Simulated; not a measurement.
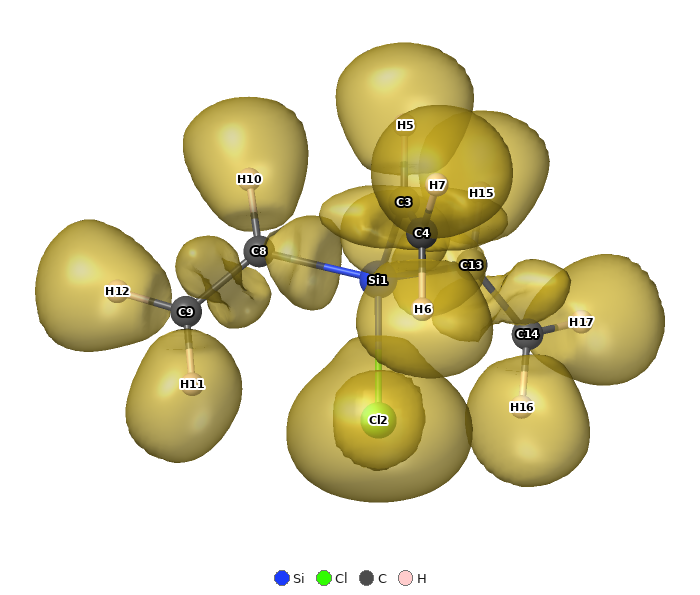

Figure. C6H9ClSi (SiCl(vinyl)3). Isosurface of the electron localisation function at 0.75 (yellow), seen from one side. Only the valence region is drawn (cores and ρ < 0.01 e/Å³ removed).

Geometry: PBE-D4/def2-SVP; not at a stationary point (largest force 0.6 eV/Å).

The calculation used RKS PBE0-D4/def2-TZVP.

```xyz
17

Si   -0.0012    0.0014    0.0498
Cl    0.0238    0.0105    2.1495
C     1.7478   -0.2829   -0.5652
C     2.8225   -0.4801    0.2229
H     1.8953   -0.2873   -1.6633
H     2.7339   -0.4849    1.3231
H     3.8318   -0.6439   -0.1937
C    -0.6421    1.6604   -0.5458
C    -0.9909    2.6873    0.2534
H    -0.7359    1.7940   -1.6417
H    -0.9183    2.6097    1.3520
H    -1.3621    3.6448   -0.1522
C    -1.1297   -1.3813   -0.5265
C    -1.8189   -2.2066    0.2851
H    -1.2281   -1.5206   -1.6213
H    -1.7578   -2.1141    1.3833
H    -2.4700   -3.0064   -0.1093
```

Where are the electrons localised?

At this value the surface marks out three regions between bonded C–C atoms (shared pairs), three regions between bonded C–Si atoms (shared pairs), nine regions around hydrogen nuclei and one region on Cl in which the atom's valence shell and bonds are merged.

Values along some short contacts:
C–C (1.35 Å): the ELF peaks at about 0.90 between the atoms: localised, covalent bonding. C–Si (1.88 Å): the ELF peaks at about 0.95 between the atoms (localised, covalent bonding).

Timing: the PBE0-D4/def2-TZVP single point behind this (17 atoms in its input) took 7 s of wall time on 4 threads of Intel Xeon 6975P-C. Launch command: `dft run in.yaml --threads 4 --pin off --events-out ev --progress --plain --max-ram 8704MiB`. The host was shared, and the program was a development build.
